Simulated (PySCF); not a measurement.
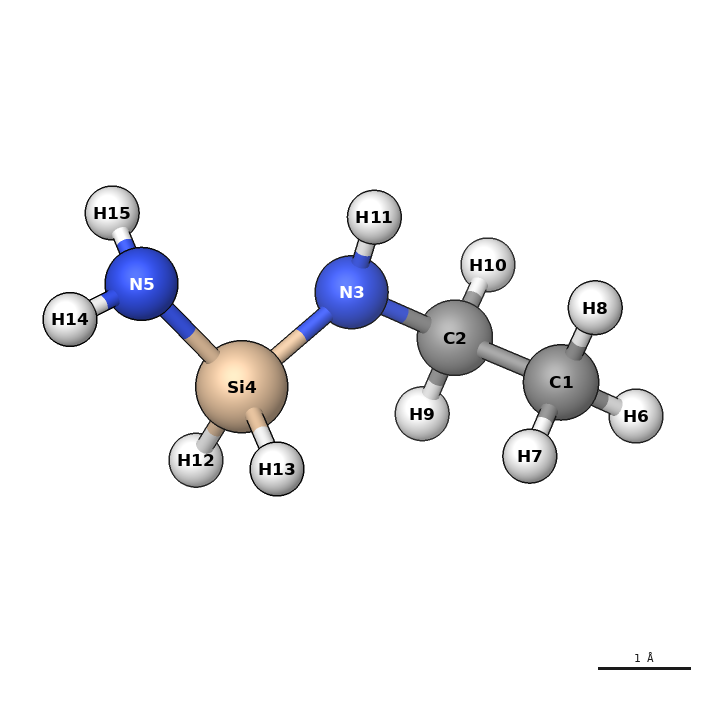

Numbered structure. The geometry was computed by an optimisation with GFN2-xTB. No frequency run is at hand to confirm it as a minimum.

List the bonds and their lengths.

```tsv
bond	length (Å)	order
C1–C2	1.528	single
C1–H6	1.087	single
C1–H7	1.087	single
C1–H8	1.088	single
C2–N3	1.440	single
C2–H9	1.092	single
C2–H10	1.097	single
N3–Si4	1.718	single
N3–H11	1.010	single
Si4–N5	1.726	single
Si4–H12	1.471	single
Si4–H13	1.471	single
N5–H14	1.006	single
N5–H15	1.008	single
```

Time and hardware: the TDDFT CAM-B3LYP/def2-SVPD run behind this (15 atoms in its input) took 61 s (wall time) on one thread of Intel Xeon at 2.5 GHz, with a peak memory of 0.8 GiB. The host was shared, so the time is rough.
